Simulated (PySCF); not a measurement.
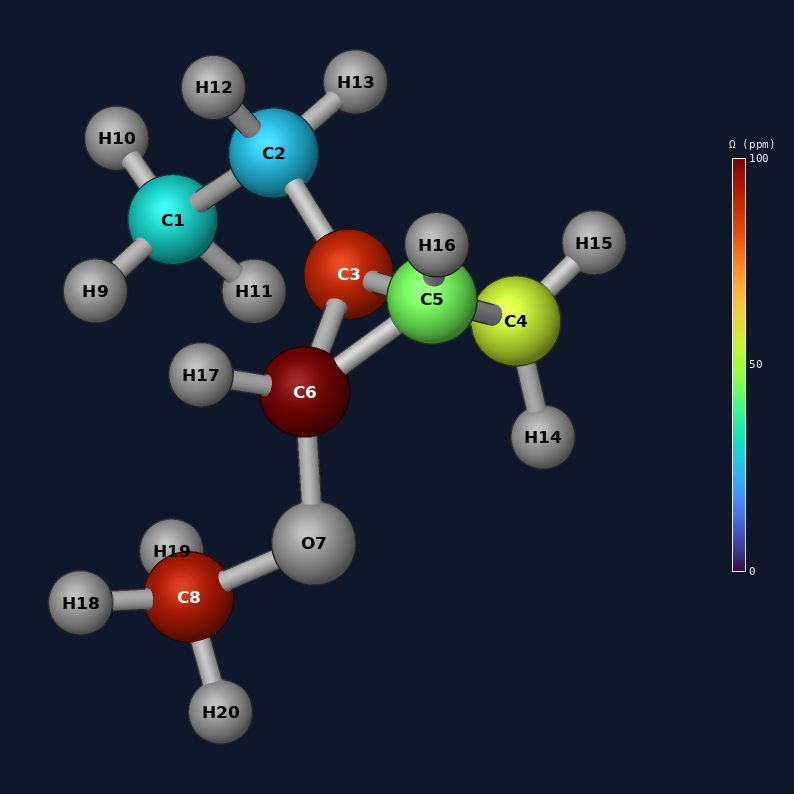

The C atoms are coloured by the span of their shielding tensor. Geometry: a frame of a GFN2-xTB molecular-dynamics simulation, not a minimum. Level of theory: GIAO PBE0/pcSseg-1 NMR shielding, non-relativistic, gas phase (PySCF 2.14.0). Principal shieldings σ11 ≤ σ22 ≤ σ33, span Ω = σ33 − σ11, skew κ = 3(σiso − σ22)/Ω.

Give the shielding tensors of the C atoms.

```csv
atom,σ11,σ22,σ33,σiso,Ω,κ
C1,143.3,158.7,173.1,158.4,29.8,−0.03
C2,146.8,159.4,172.6,159.6,25.8,0.02
C3,114.5,160.5,204.2,159.7,89.7,−0.02
C4,129.4,166.9,185.1,160.5,55.7,−0.35
C5,141.6,180.5,186.2,169.4,44.6,−0.74
C6,67.0,85.1,166.8,106.3,99.8,0.64
C8,94.0,109.4,186.5,130.0,92.5,0.67
```

Shieldings and span in ppm.

Run time: the PBE0/pcSseg-1 NMR shielding run behind this (20 atoms in its input) took 50 s on one thread of Arm Neoverse N1, with a peak memory of 0.87 GiB. The host was shared, so the time is rough.
